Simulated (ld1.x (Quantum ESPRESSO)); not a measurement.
# Run report: N, pseudopotential generation

Nitrogen (N, Z = 7), core [He], reference valence 2s2 2p3, valence charge 5. Computed at this level: TM potential, revPBE, non-relativistic, made with ld1.x (Quantum ESPRESSO) 7.5.

**Results in brief**

- outcome: generated
- cutoffs needed: 100 Ry and 230 Ry (the cutoffs, on a coarse ladder, from which the occupation-weighted sum of valence levels, in a spherical-Bessel basis at the reference potential, stays within 10 and 1 mRy of its value at 400 Ry); ghost states and empty shells don't enter this sum
- ghost test: no ghost state below the valence levels in the p, d, s, f channels (spherical-Bessel basis up to 400 Ry, 20 bohr box)
- largest excitation error: +1885 meV (all-electron minus pseudo) for 2s2 2p0, out of 7 test configurations
- range over which the phases arctan(r u′/u) at the test radius agree within 0.05 rad (a looser test near the poles than one of phase shifts): s: over the whole range computed; p: up to about 1.5 Ry; d: over the whole range computed
- hardware: 1 CPU thread, shared host
- wall time: 0.95 s

**Notes**

An excitation error of 1885 meV in its own tests makes this a poorly transferable potential.

**Input file**
```
 &input
   title='N', zed=7., rel=0, dft='REVPBE', iswitch=3,
   config='[He] 2s2 2p3 3d-2',
   nld=3, rlderiv=2.30, eminld=-3.0, emaxld=5.0, deld=0.02
 /
 &inputp
   pseudotype=2, tm=.true., lloc=0,
   nlcc=.true., rcore=0.65,
   file_pseudopw='N.UPF', file_wfcaegen='ae.wfc', file_wfcncgen='nc.wfc', file_beta='beta', file_chi='chi'
 /
3
2P  2  1   3.00   0.00  2.10  2.10  0.0
3D  3  2  -2.00  -0.15  1.26  1.26  0.0
2S  1  0   2.00   0.00  0.75  0.75  0.0
 &test
   configts(1)='2s2 2p3'
 /
```

**Input of the test run**
```
 &input
   title='N', zed=7., rel=0, dft='REVPBE', iswitch=2,
   config='[He] 2s2 2p3 3d-2'
 /
 &test
   file_pseudo='N.UPF', nconf=8,
   configts(1)='2s2 2p3',
   configts(2)='2s2 2p2',
   configts(3)='2s2 2p1',
   configts(4)='2s2 2p0',
   configts(5)='2s2 2p2.5',
   configts(6)='2s1 2p3',
   configts(7)='2s2 2p3.3',
   configts(8)='2s0 2p5'
 /
```

Run as:
```bash
ld1.x < N.in > N.out
```

**Output**
```
     Program LD1 v.7.5
     --------------------------- All-electron run ----------------------------

     N

     atomic number is  7.00
     dft =REVPBE   lsd =0 sic =0 latt =0  beta=0.20 tr2=1.0E-14
     Exchange-correlation= REVPBE
                           (   1   4   4   4   0   0   0)
     mesh =1085 r(mesh) =  99.89202 a.u. xmin = -7.00 dx = 0.01250
     1 Ry =  13.60569312 eV

     n l     nl                  e(Ry)          e(Ha)          e(eV)
     1 0     1S 1( 2.00)       -28.2788       -14.1394      -384.7530
     2 0     2S 1( 2.00)        -1.3666        -0.6833       -18.5937
     2 1     2P 1( 3.00)        -0.5175        -0.2587        -7.0404

     final scf error:  4.6E-15 reached in  24 iterations

     Etot =    -108.949694 Ry,     -54.474847 Ha,   -1482.336103 eV

     Ekin =     108.610461 Ry,      54.305230 Ha,    1477.720598 eV
     Encl =    -256.061107 Ry,    -128.030553 Ha,   -3483.888836 eV
     Eh   =      51.738565 Ry,      25.869283 Ha,     703.939038 eV
     Exc  =     -13.237613 Ry,      -6.618807 Ha,    -180.106902 eV

     normalization and overlap integrals

     s(1S/1S) =  1.000000  <r> =   0.2296  <r2> =    0.0713  r(max) =   0.1483
     s(2S/2S) =  1.000000  <r> =   1.3187  <r2> =    2.1104  r(max) =   1.0167
     s(2P/2P) =  1.000000  <r> =   1.4854  <r2> =    2.9255  r(max) =   0.9793

     ------------------------ End of All-electron run ------------------------

     --------------------- Generating NC pseudopotential ---------------------

      Generating local pot.: lloc=0, matching radius rcloc =   0.7500

      Computing core charge for nlcc:

       r > 0.66 : true rho core
       r < 0.66 : rho core = a sin(br)/r    a=   0.82  b=   4.20

      Integrated core pseudo-charge :   0.16

      Wfc   2P  rcut= 2.126  Using Troullier-Martins method

      Wfc   3D  rcut= 1.257  Using Troullier-Martins method

     ------------------- End of pseudopotential generation -------------------

     --------------------------- All-electron run ----------------------------

     N

     atomic number is  7.00
     dft =REVPBE   lsd =0 sic =0 latt =0  beta=0.20 tr2=1.0E-14
     Exchange-correlation= REVPBE
                           (   1   4   4   4   0   0   0)
     mesh =1085 r(mesh) =  99.89202 a.u. xmin = -7.00 dx = 0.01250
     1 Ry =  13.60569312 eV

     n l     nl                  e(Ry)          e(Ha)          e(eV)
     1 0     1S 1( 2.00)       -28.2788       -14.1394      -384.7530
     2 0     2S 1( 2.00)        -1.3666        -0.6833       -18.5937
     2 1     2P 1( 3.00)        -0.5175        -0.2587        -7.0404

     final scf error:  4.6E-15 reached in  24 iterations

     Etot =    -108.949694 Ry,     -54.474847 Ha,   -1482.336103 eV

     Ekin =     108.610461 Ry,      54.305230 Ha,    1477.720598 eV
     Encl =    -256.061107 Ry,    -128.030553 Ha,   -3483.888836 eV
     Eh   =      51.738565 Ry,      25.869283 Ha,     703.939038 eV
     Exc  =     -13.237613 Ry,      -6.618807 Ha,    -180.106902 eV

     normalization and overlap integrals

     s(1S/1S) =  1.000000  <r> =   0.2296  <r2> =    0.0713  r(max) =   0.1483
     s(2S/2S) =  1.000000  <r> =   1.3187  <r2> =    2.1104  r(max) =   1.0167
     s(2P/2P) =  1.000000  <r> =   1.4854  <r2> =    2.9255  r(max) =   0.9793

     ------------------------ End of All-electron run ------------------------

     Computing logarithmic derivative in   2.30564
     Computing logarithmic derivative in   2.30564
     Computing the partial wave expansion
       no projector for channel:   0
     R is outside the sphere for l=    1 j= 0.00
     R is outside the sphere for l=    2 j= 0.00

     ---------------------- Testing the pseudopotential ----------------------

     N

     atomic number is  7.00   valence charge is  5.00
     dft =REVPBE   lsd =0 sic =0 latt =0  beta=0.20 tr2=1.0E-14
     mesh =1085 r(mesh) =  99.89202 xmin = -7.00 dx = 0.01250

     n l     nl             e AE (Ry)        e PS (Ry)    De AE-PS (Ry)
     1 0     2S   1( 2.00)       -1.36661       -1.36661       -0.00000
     2 1     2P   1( 3.00)       -0.51746       -0.51746       -0.00000

     eps = 3.3E-16  iter =  9

     Etot =    -108.949694 Ry,     -54.474847 Ha,   -1482.336103 eV
     Etotps =   -19.214123 Ry,      -9.607062 Ha,    -261.421468 eV

     Ekin =      11.290992 Ry,       5.645496 Ha,     153.621774 eV
     Encl =     -38.547103 Ry,     -19.273552 Ha,    -524.460055 eV
     Ehrt =      16.014877 Ry,       8.007438 Ha,     217.893500 eV
     Ecxc =      -4.682044 Ry,      -2.341022 Ha,     -63.702455 eV
     (Ecc =      -0.152015 Ry,      -0.076007 Ha,      -2.068264 eV)
     Epseu=      -3.290845 Ry,      -1.645423 Ha,     -44.774232 eV

     ---------------------- End of pseudopotential test ----------------------
```

**Output of the test run (extracts)**
```
     ---------------------- Testing the pseudopotential ----------------------

     N

     atomic number is  7.00   valence charge is  5.00
     dft =REVPBE   lsd =0 sic =0 latt =0  beta=0.20 tr2=1.0E-14
     mesh =1085 r(mesh) =  99.89202 xmin = -7.00 dx = 0.01250

     n l     nl             e AE (Ry)        e PS (Ry)    De AE-PS (Ry)
     1 0     2S   1( 2.00)       -1.36661       -1.36661       -0.00000
     2 1     2P   1( 3.00)       -0.51746       -0.51746       -0.00000

     eps = 3.1E-16  iter =  9

     Etot =    -108.949694 Ry,     -54.474847 Ha,   -1482.336103 eV
     Etotps =   -19.214123 Ry,      -9.607062 Ha,    -261.421468 eV

     Ekin =      11.290992 Ry,       5.645496 Ha,     153.621774 eV
     Encl =     -38.547103 Ry,     -19.273552 Ha,    -524.460055 eV
     Ehrt =      16.014877 Ry,       8.007438 Ha,     217.893500 eV
     Ecxc =      -4.682044 Ry,      -2.341022 Ha,     -63.702455 eV
     (Ecc =      -0.152015 Ry,      -0.076007 Ha,      -2.068264 eV)
     Epseu=      -3.290845 Ry,      -1.645423 Ha,     -44.774232 eV

     ---------------------- End of pseudopotential test ----------------------

     ---------------------- Testing the pseudopotential ----------------------

     N

     atomic number is  7.00   valence charge is  5.00
     dft =REVPBE   lsd =0 sic =0 latt =0  beta=0.20 tr2=1.0E-14
     mesh =1085 r(mesh) =  99.89202 xmin = -7.00 dx = 0.01250

     n l     nl             e AE (Ry)        e PS (Ry)    De AE-PS (Ry)
     1 0     2S   1( 2.00)       -2.38730       -2.38658       -0.00073
     2 1     2P   1( 2.00)       -1.51658       -1.50560       -0.01098  !

     eps = 1.8E-15  iter =  9

     Etot =    -107.954431 Ry,     -53.977216 Ha,   -1468.794866 eV
     Etotps =   -18.222483 Ry,      -9.111241 Ha,    -247.929510 eV
     dEtot_ae =       0.995263 Ry
     dEtot_ps =       0.991641 Ry,   Delta E=       0.003622 Ry

     Ekin =       9.735709 Ry,       4.867855 Ha,     132.461074 eV
     Encl =     -32.677160 Ry,     -16.338580 Ha,    -444.595408 eV
     Ehrt =      11.293886 Ry,       5.646943 Ha,     153.661154 eV
     Ecxc =      -3.902191 Ry,      -1.951095 Ha,     -53.092009 eV
     (Ecc =      -0.152015 Ry,      -0.076007 Ha,      -2.068264 eV)
     Epseu=      -2.672728 Ry,      -1.336364 Ha,     -36.364320 eV

     ---------------------- End of pseudopotential test ----------------------

     ---------------------- Testing the pseudopotential ----------------------

     N

     atomic number is  7.00   valence charge is  5.00
     dft =REVPBE   lsd =0 sic =0 latt =0  beta=0.20 tr2=1.0E-14
     mesh =1085 r(mesh) =  99.89202 xmin = -7.00 dx = 0.01250

     n l     nl             e AE (Ry)        e PS (Ry)    De AE-PS (Ry)
     1 0     2S   1( 2.00)       -3.61443       -3.59480       -0.01963  !
     2 1     2P   1( 1.00)       -2.75125       -2.69410       -0.05714  !

     eps = 6.5E-15  iter =  9

     Etot =    -105.838387 Ry,     -52.919193 Ha,   -1440.004610 eV
     Etotps =   -16.136470 Ry,      -8.068235 Ha,    -219.547854 eV
     dEtot_ae =       3.111307 Ry
     dEtot_ps =       3.077654 Ry,   Delta E=       0.033654 Ry

     Ekin =       7.093031 Ry,       3.546515 Ha,      96.505599 eV
     Encl =     -25.537142 Ry,     -12.768571 Ha,    -347.450513 eV
     Ehrt =       6.836070 Ry,       3.418035 Ha,      93.009465 eV
     Ecxc =      -2.955543 Ry,      -1.477771 Ha,     -40.212205 eV
     (Ecc =      -0.152015 Ry,      -0.076007 Ha,      -2.068264 eV)
     Epseu=      -1.572886 Ry,      -0.786443 Ha,     -21.400200 eV

     ---------------------- End of pseudopotential test ----------------------

     ---------------------- Testing the pseudopotential ----------------------

     N

     atomic number is  7.00   valence charge is  5.00
     dft =REVPBE   lsd =0 sic =0 latt =0  beta=0.20 tr2=1.0E-14
     mesh =1085 r(mesh) =  99.89202 xmin = -7.00 dx = 0.01250

     n l     nl             e AE (Ry)        e PS (Ry)    De AE-PS (Ry)
     1 0     2S   1( 2.00)       -5.00668       -4.93167       -0.07502  !
     2 1     2P   1( 0.00)       -4.18470       -4.01924       -0.16547  !

     eps = 5.4E-16  iter =  9

     Etot =    -102.385658 Ry,     -51.192829 Ha,   -1393.027837 eV
     Etotps =   -12.788604 Ry,      -6.394302 Ha,    -173.997816 eV
     dEtot_ae =       6.564037 Ry
     dEtot_ps =       6.425520 Ry,   Delta E=       0.138517 Ry

     Ekin =       3.439216 Ry,       1.719608 Ha,      46.792914 eV
     Encl =     -17.513149 Ry,      -8.756575 Ha,    -238.278533 eV
     Ehrt =       3.223497 Ry,       1.611749 Ha,      43.857913 eV
     Ecxc =      -1.938167 Ry,      -0.969084 Ha,     -26.370109 eV
     (Ecc =      -0.152015 Ry,      -0.076007 Ha,      -2.068264 eV)

     ---------------------- End of pseudopotential test ----------------------

     ---------------------- Testing the pseudopotential ----------------------

     N

     atomic number is  7.00   valence charge is  5.00
     dft =REVPBE   lsd =0 sic =0 latt =0  beta=0.20 tr2=1.0E-14
     mesh =1085 r(mesh) =  99.89202 xmin = -7.00 dx = 0.01250

     n l     nl             e AE (Ry)        e PS (Ry)    De AE-PS (Ry)
     1 0     2S   1( 2.00)       -1.84749       -1.84834        0.00086
     2 1     2P   1( 2.50)       -0.98441       -0.98171       -0.00270

     eps = 8.1E-15  iter =  9

     Etot =    -108.577138 Ry,     -54.288569 Ha,   -1477.267213 eV
     Etotps =   -18.842070 Ry,      -9.421035 Ha,    -256.359425 eV
     dEtot_ae =       0.372557 Ry
     dEtot_ps =       0.372053 Ry,   Delta E=       0.000503 Ry

     Ekin =      10.652488 Ry,       5.326244 Ha,     144.934476 eV
     Encl =     -35.803165 Ry,     -17.901583 Ha,    -487.126879 eV
     Ehrt =      13.669593 Ry,       6.834796 Ha,     185.984286 eV
     Ecxc =      -4.319752 Ry,      -2.159876 Ha,     -58.773222 eV
     (Ecc =      -0.152015 Ry,      -0.076007 Ha,      -2.068264 eV)
     Epseu=      -3.041233 Ry,      -1.520617 Ha,     -41.378085 eV

     ---------------------- End of pseudopotential test ----------------------

     ---------------------- Testing the pseudopotential ----------------------

     N

     atomic number is  7.00   valence charge is  5.00
     dft =REVPBE   lsd =0 sic =0 latt =0  beta=0.20 tr2=1.0E-14
     mesh =1085 r(mesh) =  99.89202 xmin = -7.00 dx = 0.01250

     n l     nl             e AE (Ry)        e PS (Ry)    De AE-PS (Ry)
     1 0     2S   1( 1.00)       -2.39570       -2.41234        0.01664  !
     2 1     2P   1( 3.00)       -1.52487       -1.53037        0.00549  !

     eps = 5.1E-17  iter =  9

     Etot =    -107.083625 Ry,     -53.541812 Ha,   -1456.946936 eV
     Etotps =   -17.340987 Ry,      -8.670493 Ha,    -235.936146 eV
     dEtot_ae =       1.866069 Ry
     dEtot_ps =       1.873137 Ry,   Delta E=      -0.007067 Ry

     Ekin =      11.942971 Ry,       5.971486 Ha,     162.492400 eV
     Encl =     -32.550018 Ry,     -16.275009 Ha,    -442.865559 eV
     Ehrt =      11.184983 Ry,       5.592491 Ha,     152.179443 eV
     Ecxc =      -3.869271 Ry,      -1.934635 Ha,     -52.644112 eV
     (Ecc =      -0.152015 Ry,      -0.076007 Ha,      -2.068264 eV)
     Epseu=      -4.049652 Ry,      -2.024826 Ha,     -55.098318 eV

     ---------------------- End of pseudopotential test ----------------------

     ---------------------- Testing the pseudopotential ----------------------

     N

     atomic number is  7.00   valence charge is  5.00
     dft =REVPBE   lsd =0 sic =0 latt =0  beta=0.20 tr2=1.0E-14
     mesh =1085 r(mesh) =  99.89202 xmin = -7.00 dx = 0.01250

     n l     nl             e AE (Ry)        e PS (Ry)    De AE-PS (Ry)
     1 0     2S   1( 2.00)       -1.11221       -1.11131       -0.00090
     2 1     2P   1( 3.30)       -0.27360       -0.27375        0.00016

     eps = 1.2E-15  iter = 16

     Etot =    -109.067601 Ry,     -54.533800 Ha,   -1483.940305 eV
     Etotps =   -19.332072 Ry,      -9.666036 Ha,    -263.026233 eV
     dEtot_ae =      -0.117907 Ry
     dEtot_ps =      -0.117948 Ry,   Delta E=       0.000041 Ry

     Ekin =      11.539233 Ry,       5.769616 Ha,     156.999259 eV
     Encl =     -39.968298 Ry,     -19.984149 Ha,    -543.796392 eV
     Ehrt =      17.347401 Ry,       8.673700 Ha,     236.023411 eV
     Ecxc =      -4.865124 Ry,      -2.432562 Ha,     -66.193385 eV
     (Ecc =      -0.152015 Ry,      -0.076007 Ha,      -2.068264 eV)
     Epseu=      -3.385283 Ry,      -1.692642 Ha,     -46.059125 eV

     ---------------------- End of pseudopotential test ----------------------

     ---------------------- Testing the pseudopotential ----------------------

     N

     atomic number is  7.00   valence charge is  5.00
     dft =REVPBE   lsd =0 sic =0 latt =0  beta=0.20 tr2=1.0E-14
     mesh =1085 r(mesh) =  99.89202 xmin = -7.00 dx = 0.01250

     n l     nl             e AE (Ry)        e PS (Ry)    De AE-PS (Ry)
     1 0     2S   1( 0.00)       -1.42921       -1.44111        0.01190  !
     2 1     2P   1( 5.00)       -0.57763       -0.58600        0.00837  !

     eps = 5.8E-15  iter = 11

     Etot =    -107.248669 Ry,     -53.624334 Ha,   -1459.192476 eV
     Etotps =   -17.509413 Ry,      -8.754707 Ha,    -238.227701 eV
     dEtot_ae =       1.701025 Ry
     dEtot_ps =       1.704710 Ry,   Delta E=      -0.003685 Ry

     Ekin =      15.260818 Ry,       7.630409 Ha,     207.634004 eV
     Encl =     -38.094534 Ry,     -19.047267 Ha,    -518.302544 eV
     Ehrt =      15.641818 Ry,       7.820909 Ha,     212.817772 eV
     Ecxc =      -4.583983 Ry,      -2.291991 Ha,     -62.368263 eV
     (Ecc =      -0.152015 Ry,      -0.076007 Ha,      -2.068264 eV)
     Epseu=      -5.733532 Ry,      -2.866766 Ha,     -78.008671 eV

     ---------------------- End of pseudopotential test ----------------------
```

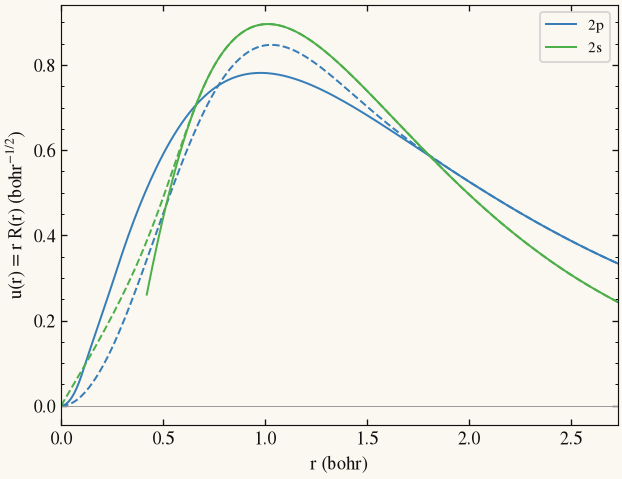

**Figure 1.** All-electron valence functions (solid) with their pseudo partners (dashed). The innermost oscillations of some all-electron curves aren't drawn. Reference configuration 2s2 2p3.

- Matching radii: 2p at 2.10 bohr; 2s at 0.75 bohr. The curves merge smoothly, so the plot gives these only roughly.
- Nodes of the pseudo-waves: 2p has no node; 2s has no node.
- Cutoffs needed: 100 Ry (loose) and 230 Ry (tight), as the cutoffs, on a coarse ladder, from which the occupation-weighted sum of valence levels, in a spherical-Bessel basis at the reference potential, stays within 10 and 1 mRy of its value at 400 Ry.

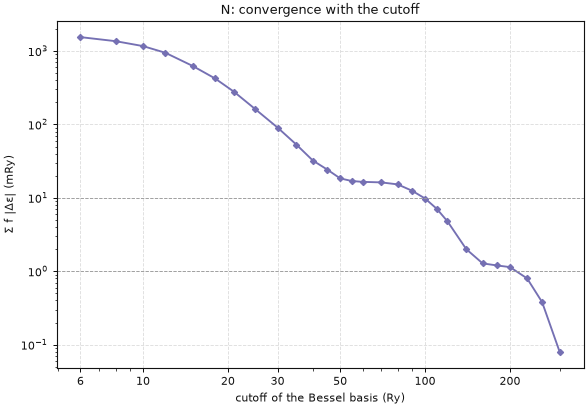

**Figure 2.** The pseudo-atom Hamiltonian at the reference potential is diagonalised in spherical Bessel functions (20 bohr box) up to the cutoff. Curve: occupation-weighted sum of the valence levels' distances from their values at 400 Ry.

- Cutoffs for 10 and 1 mRy in the occupation-weighted sum of levels: 100 Ry and 230 Ry, on the ladder of cutoffs that was run.
- Error at 18 Ry: about 420 mRy.

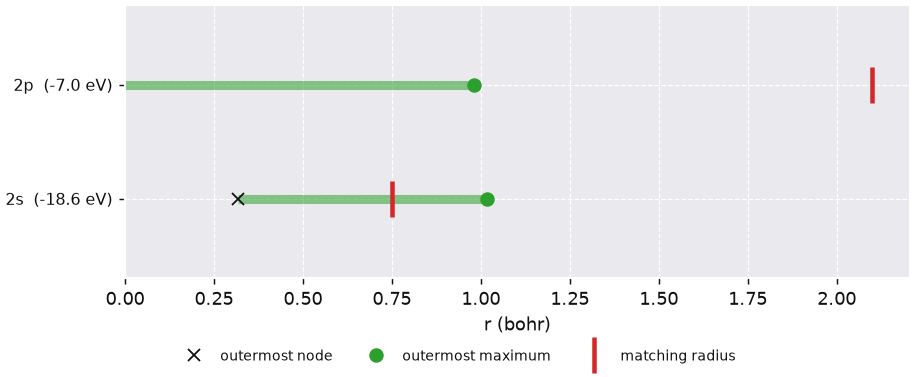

**Figure 3.** Outer shells of the all-electron reference atom: each bar runs from the outermost node (or the nucleus) to the outermost maximum of u(r); the tick is the radius chosen for the pseudo-wave. Shells without a tick have no pseudo-wave of their own. Levels, nodes and maxima are from ld1.x, non-relativistic.

- Radii against the shells: 2s: 0.75 bohr, between node and maximum; 2p: 2.10 bohr, outside the maximum.

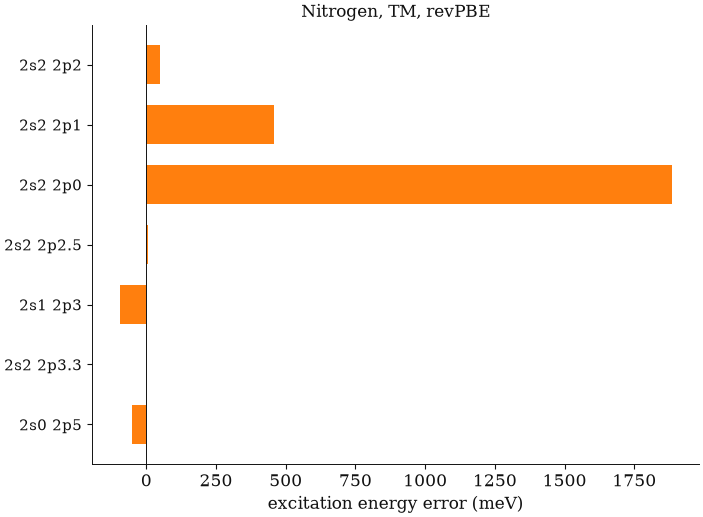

**Figure 4.** Errors, all-electron minus pseudo, of the energies of valence configurations relative to the unpolarised reference 2s2 2p3.

- Worst configuration: 2s2 2p0 (charge +3): the error is +1885 meV on an all-electron energy of +89.31 eV relative to the reference, or 2.1 %.
- Configurations within 10 meV and within 50 meV: 2 and 3 of 7.
- Errors in meV: 2s2 2p2: +49; 2s2 2p1: +458; 2s2 2p0: +1885; 2s2 2p2.5: +6.8; 2s1 2p3: -96; 2s2 2p3.3: +0.6; 2s0 2p5: -50.
